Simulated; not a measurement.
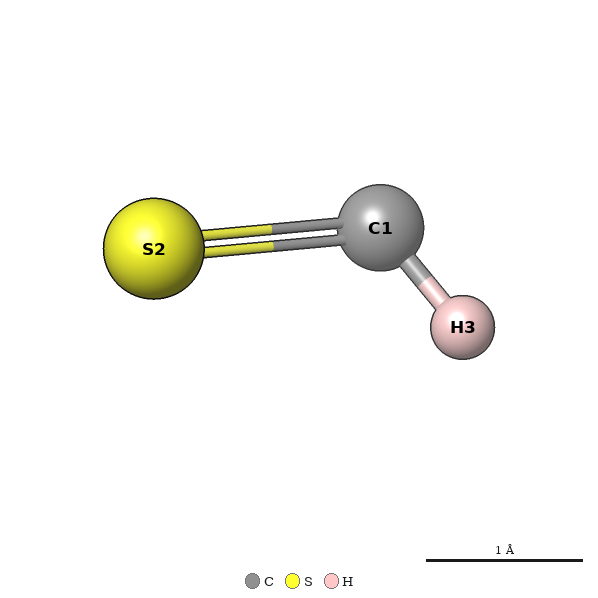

Simulated data, not a measurement (program: the program).

Orthographic view. Depth is shown by fading: the farther an atom, the more it takes the colour of the background. The species is neutral and a spin doublet. Geometry: atoms displaced at random (about 0.07 Å) from a stationary point of GFN2-xTB.

Give the geometry as a Z-matrix, atoms in numerical order, with these reference atoms: 2 to 1; 3 to 1, 2.

```
C  
S    1   1.625
H    1   0.836   2   116.6
```

Time and hardware: the CCSD(T)/def2-TZVPP run behind this (3 atoms in its input) took 11 s on 4 threads (processor not recorded). The program was a development build.
